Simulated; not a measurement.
## Electronic structure of C₂H₈OSn in real space

```xyz
12

C    -1.4797   -0.1372   -0.3657
C     0.9207    1.4740    1.1322
O    -0.1865   -1.2406    2.2869
Sn   -1.2175    0.9422    1.5918
H    -0.5683   -0.6855   -0.6628
H    -2.3345   -0.8333   -0.3460
H    -1.6819    0.6073   -1.1559
H     1.4436    0.6638    0.5939
H     1.4893    1.7355    2.0399
H     0.9308    2.3597    0.4727
H    -0.3698   -1.8175    1.5289
H     0.7644   -1.0578    2.2289
```

Geometry: B3LYP-D3(BJ)/def2-SVP; core potentials replace the inner electrons of Sn.

Level of theory: isolated molecule in a Gaussian basis; Kohn-Sham density functional theory, functional PBE0.

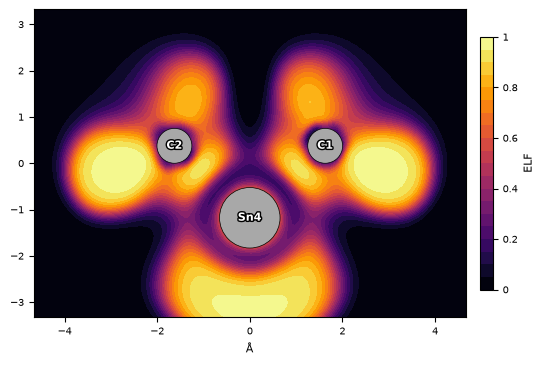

Figure 1. Electron localisation function on the plane of atoms C1, Sn4 and C2. Grey discs cover the atomic cores.

### What do the fields say about this system?

The section cuts through C and Sn sites.
C–Sn (2.25 Å): the ELF peaks at about 0.90 in the valence shell of C, 0.7 Å from its nucleus, and drops to about 0.20 between the two atoms.

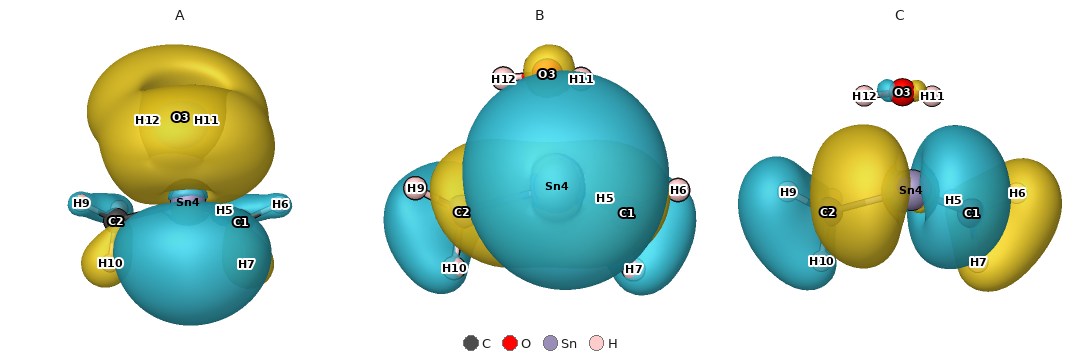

Figure 2. Three frontier orbitals at ±0.05 Å⁻³ᐟ² (yellow and cyan are the two phases), in no order.

### Which picture is the HOMO−1, the HOMO and the LUMO?

C is the HOMO−1 (−7.08 eV). Its weight (Hirshfeld) is mainly on Sn4 (about 30 %), C1 (about 25 %) and C2 (about 25 %). B is the HOMO (−5.63 eV). Its weight (Hirshfeld) is mainly on Sn4 (about 65 %), C1 (about 15 %) and C2 (about 15 %). A is the LUMO (−1.18 eV). It lies mainly on Sn4 (about 65 %), O3 (about 10 %), H11 (about 5 %) and H12 (about 5 %).

### What is the HOMO–LUMO gap?

4.45 eV between the orbital energies.

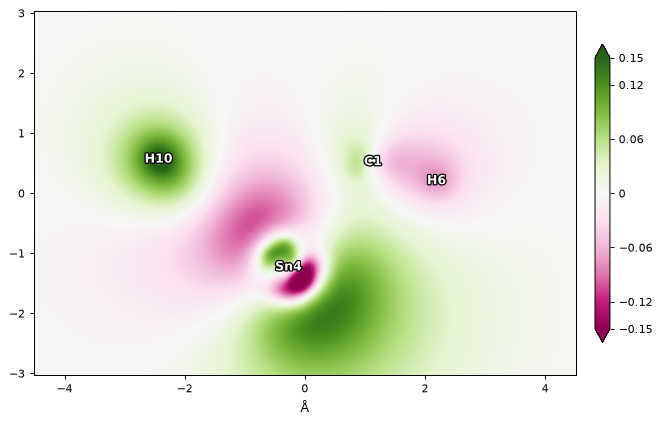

Figure 3. The LUMO on the plane of atoms Sn4, C1 and H6 (values in Å⁻³ᐟ²; the overall sign is arbitrary).

### Where does this orbital lie, and at what energy?

Its weight (Hirshfeld) is mainly on Sn4 (about 65 %), O3 (about 10 %), H11 (about 5 %) and H12 (about 5 %). Its energy is −1.18 eV.

The run behind this (12 atoms in its input) took 11 s of wall time on 2 threads of Arm Neoverse V1. Launch command: `dft run input.yaml --threads 2 --pin off --max-ram 4350MiB --events-out events.jsonl --progress --plain --runs-dir runs`. The host was shared with other jobs. The program was a development build.
